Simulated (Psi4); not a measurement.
# wB97X/aug-cc-pVTZ run of CN− (cyanide)

Aim: the vertical ionisation energy of CN− (cyanide) at wB97X/aug-cc-pVTZ, from 2 runs. 

Program for the calculation: Psi4 1.11.

1 further run of the same task is left out (it didn't finish).

## Step 1: The molecule

CN−: 2 atoms, total charge -1, spin state singlet. As SMILES, `[C-]#N`. Geometry: relaxed at PBE0-D4/def2-TZVPD.

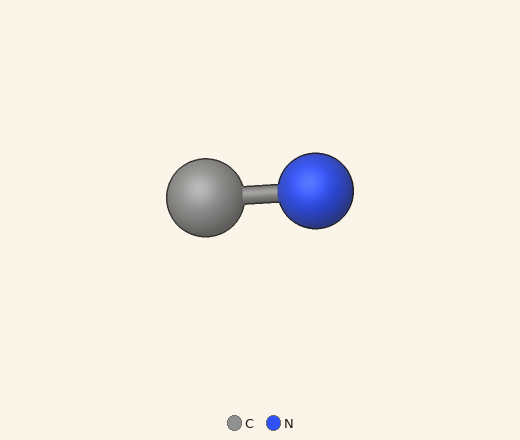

The structure, seen from a chosen angle (carbon grey, nitrogen blue).

## Step 2: A single-point energy at wB97X/aug-cc-pVTZ

cn.in reads:

```
memory 1.6 GB

molecule system {
  -1 1
  C      0.94429614    -0.30556871     0.48622653
  N     -0.94429614     0.30556871    -0.48622653
  units au
  symmetry c1
}

set basis aug-cc-pVTZ
set puream true
set e_convergence 1e-09
set d_convergence 1e-08
set scf_type pk
set dft_radial_points 99
set dft_spherical_points 590

e, wfn = energy("wb97x", return_wfn=True)
oeprop(wfn, "MAYER_INDICES", "DIPOLE", "MULLIKEN_CHARGES")
print_variables()
```

Launch:

```bash
$ psi4 cn.in cn.out -n 1
```

cn.out:

```text
[...]
  Running in c1 symmetry.
[...]
  Nuclear repulsion =   19.000956390798841
[...]
  Multiplicity = 1
[...]
  Nalpha       = 7
  Nbeta        = 7
[...]
    Number of basis functions: 92
[...]
   @RKS iter   1:   -92.69211521302316   -8.21548e-01   6.44484e-03 ADIIS/DIIS
[...]
   @RKS iter  11:   -92.86336376886743   -5.32907e-12   2.64524e-09 DIIS
[...]
    Orbital Energies [Eh]
    ---------------------
    Doubly Occupied:
       1A    -14.119424     2A     -9.999311     3A     -0.749893
       4A     -0.269850     5A     -0.180265     6A     -0.180265
       7A     -0.148689
[...]
  @RKS Final Energy:   -92.86336376886743
   => Energetics <=
    Nuclear Repulsion Energy =             19.0009563907988408
    One-Electron Energy =                -166.6229717879297425
    Two-Electron Energy =                  63.4563944749878956
    DFT Exchange-Correlation Energy =      -8.6977428467244415
    Empirical Dispersion Energy =           0.0000000000000000
    VV10 Nonlocal Energy =                  0.0000000000000000
    Total Energy =                        -92.8633637688674440
[...]
 Multipole Moments:
 ------------------------------------------------------------------------------------
     Multipole            Electronic (a.u.)      Nuclear  (a.u.)        Total (a.u.)
 ------------------------------------------------------------------------------------
 L = 1.  Multiply by 2.5417464519 to convert [e a0] to [Debye]
 Dipole X            :          0.0000000           -0.0000000            0.0000000
 Dipole Y            :          0.0000000            0.0000000            0.0000000
 Dipole Z            :         -0.2349888            0.0015679           -0.2334209
 Magnitude           :                                                    0.2334209
[...]
  Mulliken Charges: (a.u.)
   Center  Symbol    Alpha    Beta     Spin     Total
       1     C     3.40229  3.40229  0.00000 -0.80457
       2     N     3.59771  3.59771  0.00000 -0.19543
   Total alpha =  7.00000, Total beta =  7.00000, Total charge = -1.00000
  Mayer Bond Indices:
[...]
```

Run time: 7.5 s. Hardware: 1 thread of Intel Xeon Platinum 8488C (Sapphire Rapids), shared host; peak memory 0.73 GiB.

## Step 3: Doublet neutral CN: energy and gradient at U-wB97X/aug-cc-pVTZ

calc.in reads:

```
memory 1600 MB

molecule m {
  0 2
  C
  N 1 r2

  r2 = 1.169701
  symmetry c1
}

set basis aug-cc-pVTZ
set reference uks
set puream true
set e_convergence 1e-09
set d_convergence 1e-08
set scf_type pk
set dft_radial_points 99
set dft_spherical_points 590
set maxiter 200

E, wfn = gradient("wb97x", return_wfn=True)
oeprop(wfn, "QUADRUPOLE", "LOWDIN_CHARGES", "MAYER_INDICES")
print_variables()
```

Launch:

```bash
$ psi4 -i calc.in -o calc.out -n 1
```

calc.out:

```text
[...]
  Running in c1 symmetry.
[...]
  Nuclear repulsion =   19.000960799503464
[...]
  Multiplicity = 2
[...]
  Nalpha       = 7
  Nbeta        = 6
[...]
    Number of basis functions: 92
[...]
   @UKS iter   1:   -92.60212462982287   -7.31557e-01   5.69742e-03 ADIIS/DIIS
[...]
   @UKS iter  13:   -92.71270487701953   -7.24754e-12   5.11755e-09 DIIS
[...]
   @S^2 Observed:                7.653236609E-01
[...]
    Orbital Energies [Eh]
    ---------------------
    Alpha Occupied:
       1A    -14.462056     2A    -10.381205     3A     -1.086518
       4A     -0.621523     5A     -0.516334     6A     -0.499409
       7A     -0.499409
    Alpha Virtual:
       8A      0.064905     9A      0.064905    10A      0.078069
      11A      0.079893    12A      0.103783    13A      0.103783
      14A      0.161618    15A      0.176178    16A      0.176178
      17A      0.248116    18A      0.290679    19A      0.290679
      20A      0.356442    21A      0.390423    22A      0.390423
      23A      0.443167    24A      0.443167    25A      0.463789
[...]
  @UKS Final Energy:   -92.71270487701953
   => Energetics <=
    Nuclear Repulsion Energy =             19.0009607995034635
    One-Electron Energy =                -162.1979601350195139
    Two-Electron Energy =                  59.0608211847336975
    DFT Exchange-Correlation Energy =      -8.5765267262371854
    Empirical Dispersion Energy =           0.0000000000000000
    VV10 Nonlocal Energy =                  0.0000000000000000
    Total Energy =                        -92.7127048770195330
[...]
  -Total Gradient:
     Atom            X                  Y                   Z
    ------   -----------------  -----------------  -----------------
       1        0.000000000000    -0.000000000000    -0.025823983739
       2       -0.000000000000    -0.000000000000     0.025891708161
[...]
 Multipole Moments:
 ------------------------------------------------------------------------------------
     Multipole            Electronic (a.u.)      Nuclear  (a.u.)        Total (a.u.)
 ------------------------------------------------------------------------------------
 L = 1.  Multiply by 2.5417464519 to convert [e a0] to [Debye]
 Dipole X            :          0.0000000            0.0000000            0.0000000
 Dipole Y            :         -0.0000000            0.0000000           -0.0000000
 Dipole Z            :         -0.6306445           -0.0015679           -0.6322124
 Magnitude           :                                                    0.6322124
 L = 2.  Multiply by 1.3450342976 to convert [e a0^2] to [Debye ang]
 Quadrupole XX       :         -8.2120394            0.0000000           -8.2120394
 Quadrupole XY       :         -0.0000000            0.0000000           -0.0000000
[...]
```

It took 19 s on 1 thread of Intel Xeon Platinum 8488C (Sapphire Rapids), shared host; peak memory 0.74 GiB.

## Step 4: Results

Level: wB97X/aug-cc-pVTZ.

| quantity | value |
| --- | --- |
| singlet CN−: total energy | -92.86336 Eh |
| singlet CN−: HOMO energy | -4.05 eV |
| singlet CN−: LUMO energy | 5.99 eV |
| singlet CN−: HOMO–LUMO gap (to an unbound level, set by the basis) | 10.04 eV |
| doublet neutral CN: total energy | -92.71270 Eh |
| doublet neutral CN: dipole moment | 1.61 D |
| doublet neutral CN: HOMO energy (highest over α and β) | -13.29 eV |
| doublet neutral CN: LUMO energy (lowest over α and β) | -4.27 eV |
| doublet neutral CN: ⟨S²⟩ | 0.765 |
| doublet neutral CN: largest force on an atom | 1.331 eV/Å |
| vertical detachment energy (to the doublet neutral) | 4.100 eV |

What this shows: Removing an electron at fixed nuclei costs 4.10 eV (396 kJ/mol). −ε(HOMO) before ionisation, 4.05 eV, is 0.05 eV below this ionisation energy.
